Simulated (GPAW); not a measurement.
# Eigenchannels: Re chain with two B atoms in line

The transmission of a Re chain with two B atoms in line is taken apart here into eigenchannels, independent ways through the junction (PBE in GPAW, DZP basis). They are numbered by size at each energy, so that one number can stand for different waves at different energies. The atoms stand where they were built, without relaxation. Spin–orbit coupling is left out. Both spins are treated alike.

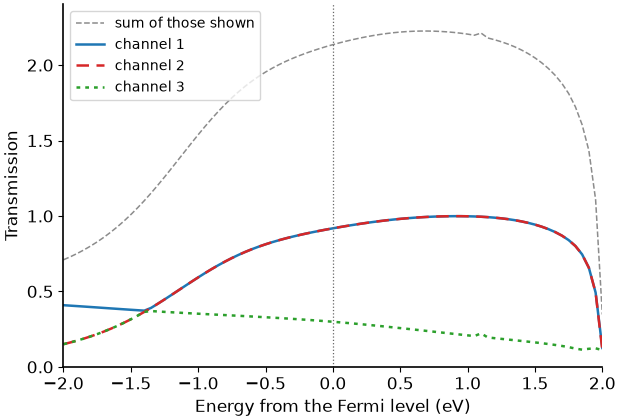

At the Fermi level channel 1, channel 2 and channel 3 pass 0.92, 0.92 and 0.30 of an electron wave for each spin. The leads are straight, evenly spaced chains, which a free chain of such atoms needn't be.

Values given without a source come from calculations.

Measured cost: 96 s on 2 threads of AMD EPYC 9R45 (Zen 5), shared host (GPAW, transmission, PBE, LCAO, Re7B, 16 atoms, k-mesh 1×1×3, basis dzp, transverse mesh 1×1).
